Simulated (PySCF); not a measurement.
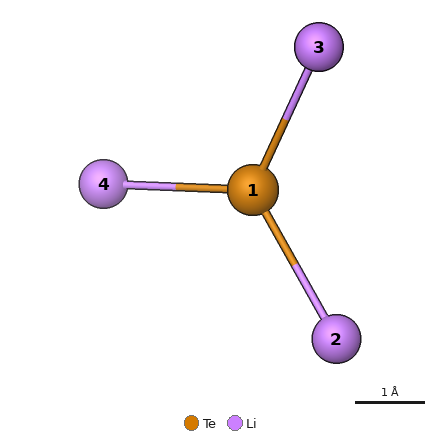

The view is orthographic, and the bar gives the scale. Charge +1, singlet. The computed geometry is a stationary point of PBE0/def2-TZVP with core potentials, a saddle point of order 1.

Give an XYZ file in the frame of the picture: x to the right, y up, z towards the viewer, origin at the mean of the atomic positions.

```xyz
4
Li3Te
Te   0.00   0.00   0.00
Li   1.21  -2.17   0.23
Li   0.96   2.08   0.99
Li  -2.17   0.09  -1.22
```

Timing: the run behind this (4 atoms in its input) took 7.2 s on 4 threads (processor not recorded).
